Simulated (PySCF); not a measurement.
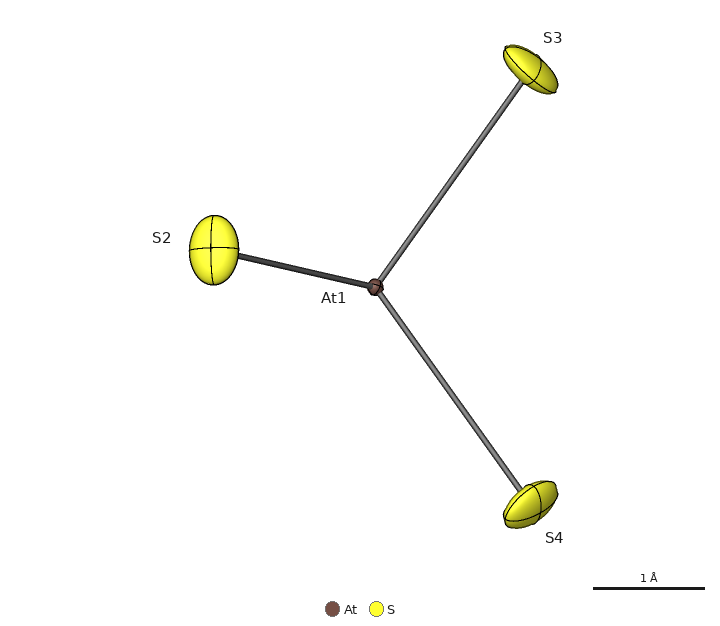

Displacement ellipsoids at the 50 % level, enlarged 1.5 times, from the internal vibrations of the free molecule (harmonic, no overall translation or rotation; no half-axis is drawn under 0.075 Å). The species has charge −1 and is a spin singlet. Vibrations computed with RKS-based PBE0, At def2-SVPD with ECP60, S def2-SVPD; scalar-relativistic core potentials; density fitting (PySCF 2.14.0). Temperature: 600 K.

> Which atom has the largest mean-square displacement?

S2, S3, S4, with U_eq = 0.0105 Å².

Give the displacement parameters, one line for each set of equivalent atoms.

```json
{"atom": "At1", "U_eq (Å²)": "0.00076", "rms amplitudes (Å)": "0.025, 0.025, 0.033"}
{"atom": "S2, S3, S4", "U_eq (Å²)": "0.0105", "rms amplitudes (Å)": "0.056, 0.098, 0.137"}
```

Time and hardware: the PySCF run behind this (4 atoms in its input) took 36 s of wall time on 2 threads of Arm Neoverse V2. The host was shared with other jobs, which can slow a run.
